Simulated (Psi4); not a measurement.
# C2H6O2 (ethylene glycol) at B3LYP/6-31G(d) (Cartesian functions)

What is the vertical singlet–triplet gap of C2H6O2 (ethylene glycol) at B3LYP/6-31G* (Cartesian functions)? Input form: a Python script.

The calculation is run with Psi4 1.11.

### 1 The system as given

C2H6O2 has 10 atoms, charge 0, and is taken as a singlet. As SMILES, `OCCO`. The coordinates come from a PBE0-D4/def2-TZVP relaxation. This is a higher conformer, about 11 kJ/mol above the lowest found by a separate search.

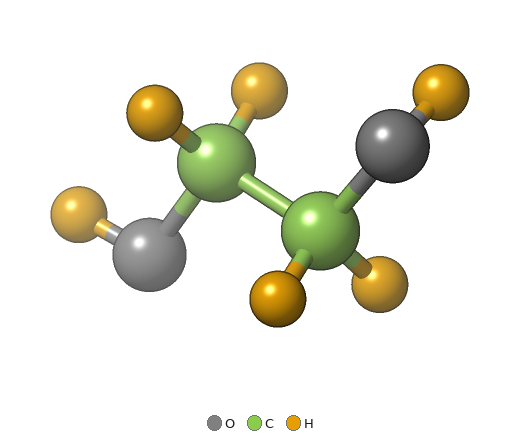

The structure, seen from a chosen angle (oxygen grey, carbon green, hydrogen amber).

### 2 Energy and forces at B3LYP/6-31G(d) (Cartesian functions)

The input, run.py:

```python
import psi4

psi4.set_memory('1600 MB')
psi4.set_num_threads(1)
psi4.core.set_output_file('output.dat', False)

geom = psi4.geometry("""
0 1
O     -1.732000     0.054800    -0.233100
C     -0.380800     0.456800    -0.281400
C      0.425300    -0.548600     0.513500
O      1.797400    -0.224600     0.528400
H     -2.268700     0.718300    -0.670600
H     -0.233000     1.454800     0.151200
H     -0.009800     0.482600    -1.318200
H      0.244000    -1.555600     0.116200
H      0.091100    -0.540900     1.552900
H      2.149700    -0.348800    -0.356200
symmetry c1
no_reorient
no_com
""")

options = {'basis': '6-31G*', 'puream': False, 'e_convergence': 1e-09, 'd_convergence': 1e-08, 'scf_type': 'pk', 'dft_radial_points': 99, 'dft_spherical_points': 590}
psi4.set_options(options)

E = psi4.gradient('B3LYP')
print('gradient / Eh bohr^-1')
print(E.np.round(6))
for k, v in sorted(psi4.core.scalar_variables().items()):
    print(f'{k:45s} {v:18.10f}')
```

Launch:

```sh
python run.py
```

output.dat, cut to the lines that bear on the results:

```text
[...]
  Running in c1 symmetry.
[...]
  Nuclear repulsion =  130.713669437011305
[...]
  Multiplicity = 1
[...]
  Nalpha       = 17
  Nbeta        = 17
[...]
    Number of basis functions: 72
[...]
   @RKS iter   1:  -229.96667857181615   -2.57860e-01   1.09760e-02 ADIIS/DIIS
[...]
   @RKS iter  11:  -230.23560740443702   -3.66640e-12   8.89284e-09 DIIS
[...]
    Orbital Energies [Eh]
    ---------------------
    Doubly Occupied:
       1A    -19.145436     2A    -19.143415     3A    -10.228698
       4A    -10.224256     5A     -1.027969     6A     -1.016503
       7A     -0.735323     8A     -0.618054     9A     -0.529198
      10A     -0.497520    11A     -0.458884    12A     -0.427281
      13A     -0.395769    14A     -0.345746    15A     -0.323845
      16A     -0.271288    17A     -0.267817
[...]
  @RKS Final Energy:  -230.23560740443702
   => Energetics <=
    Nuclear Repulsion Energy =            130.7136694370113048
    One-Electron Energy =                -572.9684605607826597
    Two-Electron Energy =                 236.5460060536079538
    DFT Exchange-Correlation Energy =     -24.5268223342735752
    Empirical Dispersion Energy =           0.0000000000000000
    VV10 Nonlocal Energy =                  0.0000000000000000
    Total Energy =                       -230.2356074044370189
[...]
 Multipole Moments:
 ------------------------------------------------------------------------------------
     Multipole            Electronic (a.u.)      Nuclear  (a.u.)        Total (a.u.)
 ------------------------------------------------------------------------------------
 L = 1.  Multiply by 2.5417464519 to convert [e a0] to [Debye]
 Dipole X            :         -1.6025135            1.4428059           -0.1597076
 Dipole Y            :          3.5669419           -3.2102667            0.3566752
 Dipole Z            :         -6.9069942            6.1043823           -0.8026119
 Magnitude           :                                                    0.8926979
[...]
  -Total Gradient:
     Atom            X                  Y                   Z
    ------   -----------------  -----------------  -----------------
       1        0.002621405370     0.009030804281    -0.004808665868
       2        0.000136524817    -0.004142751860     0.002381826467
       3        0.001567342485     0.004085972437    -0.001451077344
       4       -0.004964717668    -0.003396715637    -0.009658815436
       5        0.004583000485    -0.006496103110     0.004248904398
       6       -0.001059188917    -0.002133138986    -0.000362243246
       7       -0.001635278619    -0.000806476410     0.002182461273
       8        0.000964975321     0.002184394951     0.000526383978
       9        0.000355879566     0.000154357847    -0.001506933327
      10       -0.002573195634     0.001518397047     0.008453018469
[...]
```

On the terminal:

```text
gradient / Eh bohr^-1
[[ 0.002621  0.009031 -0.004809]
 [ 0.000137 -0.004143  0.002382]
 [ 0.001567  0.004086 -0.001451]
 [-0.004965 -0.003397 -0.009659]
 [ 0.004583 -0.006496  0.004249]
 [-0.001059 -0.002133 -0.000362]
 [-0.001635 -0.000806  0.002182]
 [ 0.000965  0.002184  0.000526]
 [ 0.000356  0.000154 -0.001507]
 [-0.002573  0.001518  0.008453]]
CURRENT ENERGY                                   -230.2356074044
CURRENT REFERENCE ENERGY                         -230.2356074044
DD SOLVATION ENERGY                                 0.0000000000
DFT FUNCTIONAL TOTAL ENERGY                      -230.2356074044
DFT TOTAL ENERGY                                 -230.2356074044
DFT VV10 ENERGY                                     0.0000000000
DFT XC ENERGY                                     -24.5268223343
GRID ELECTRONS ALPHA                               17.0000003575
GRID ELECTRONS BETA                                17.0000003575
GRID ELECTRONS TOTAL                               34.0000007151
NUCLEAR REPULSION ENERGY                          130.7136694370
ONE-ELECTRON ENERGY                              -572.9684605608
PCM POLARIZATION ENERGY                             0.0000000000
PE ENERGY                                           0.0000000000
SCF ITERATION ENERGY                             -230.2356074044
SCF ITERATIONS                                     11.0000000000
SCF TOTAL ENERGY                                 -230.2356074044
TWO-ELECTRON ENERGY                               236.5460060536
XC GRID RADIAL POINTS                              99.0000000000
XC GRID SPHERICAL POINTS                          590.0000000000
XC GRID TOTAL POINTS                           548665.0000000000
```

Wall time 19 s (1 thread of Intel Xeon Platinum 8488C (Sapphire Rapids), shared host); peak memory 0.81 GiB.

### 3 The triplet: the energy at UB3LYP/6-31G(d) (Cartesian functions)

The input, c2h6o2.py:

```python
import psi4

psi4.set_memory('1600 MB')
psi4.set_num_threads(1)
psi4.set_output_file('c2h6o2.out', False)

geom = psi4.geometry("""
0 3
O
C 1 1.41056
C 2 1.514098 1 107.62417
O 3 1.409914 2 111.78173 1 -179.70203
H 1 0.959002 2 108.86231 3 175.41062
H 2 1.097721 1 111.99871 5 55.65729
H 2 1.101481 6 107.71618 1 122.57575
H 3 1.097618 4 112.04905 2 123.14057
H 3 1.091834 8 107.48727 4 -116.83034
H 4 0.960239 3 108.5172 9 171.81446
symmetry c1
""")

options = {'reference': 'uks', 'puream': False, 'e_convergence': 1e-09, 'd_convergence': 1e-08, 'scf_type': 'pk', 'dft_radial_points': 99, 'dft_spherical_points': 590, 'maxiter': 200}
psi4.set_options(options)

e_tot, wfn = psi4.energy('b3lyp/6-31G*', molecule=geom, return_wfn=True)
psi4.oeprop(wfn, 'MAYER_INDICES', 'MULLIKEN_CHARGES', 'QUADRUPOLE', title='B3LYP')
print(f'total energy {e_tot:.8f} hartree = {e_tot * 27.211386:.5f} eV')
```

Launch:

```sh
python c2h6o2.py
```

c2h6o2.out, cut to the lines that bear on the results:

```text
[...]
  Running in c1 symmetry.
[...]
  Nuclear repulsion =  130.713649854671758
[...]
  Multiplicity = 3
[...]
  Nalpha       = 18
  Nbeta        = 16
[...]
    Number of basis functions: 72
[...]
   @UKS iter   1:  -229.62400034254492    8.48171e-02   1.12216e-02 DIIS/ADIIS
[...]
   @UKS iter  24:  -229.96258230292051   -8.24230e-13   2.11562e-09 DIIS
[...]
   @S^2 Observed:                2.003398167E+00
[...]
  @UKS Final Energy:  -229.96258230292051
   => Energetics <=
    Nuclear Repulsion Energy =            130.7136498546717576
    One-Electron Energy =                -571.2420299581824565
    Two-Electron Energy =                 235.0130563506004933
    DFT Exchange-Correlation Energy =     -24.4472585500103072
    Empirical Dispersion Energy =           0.0000000000000000
    VV10 Nonlocal Energy =                  0.0000000000000000
    Total Energy =                       -229.9625823029205094
[...]
 Multipole Moments:
 ------------------------------------------------------------------------------------
     Multipole            Electronic (a.u.)      Nuclear  (a.u.)        Total (a.u.)
 ------------------------------------------------------------------------------------
 L = 1.  Multiply by 2.5417464519 to convert [e a0] to [Debye]
 Dipole X            :         -0.1093047            0.6209002            0.5115955
 Dipole Y            :         -1.2057861            1.0862101           -0.1195760
 Dipole Z            :          0.3974966            0.0290034            0.4265000
 Magnitude           :                                                    0.6767057
 L = 2.  Multiply by 1.3450342976 to convert [e a0^2] to [Debye ang]
 Quadrupole XX       :        -30.8903611           13.6847566          -17.2056045
 Quadrupole XY       :          1.6062896           -1.6184753           -0.0121857
[...]
```

On the terminal:

```text
total energy -229.96258230 hartree = -6257.60059 eV
```

Run time: 47 s. Hardware: 1 thread of Intel Xeon Platinum 8488C (Sapphire Rapids), shared host; peak memory 0.82 GiB.

### 4 Outcome

Level: B3LYP/6-31G* (Cartesian functions).

```
                                        quantity          value
                           singlet: total energy  -230.23561 Eh
                          singlet: dipole moment         2.27 D
                            singlet: HOMO energy       -7.29 eV
                            singlet: LUMO energy        1.74 eV
                          singlet: HOMO–LUMO gap        9.02 eV
               singlet: largest force on an atom     0.585 eV/Å
                           triplet: total energy  -229.96258 Eh
                          triplet: dipole moment         1.72 D
     triplet: HOMO energy (highest over α and β)       -0.60 eV
                                   triplet: ⟨S²⟩          2.003
vertical energy of the triplet above the singlet       7.429 eV
```

At this shape the triplet lies 7.43 eV (171 kcal/mol) above the singlet. The largest force (singlet) is 0.59 eV/Å: the shape isn't a stationary point for this species at this level. Mulliken charges (triplet) run from -0.57 on O4 to +0.36 on H10; they depend strongly on the basis.
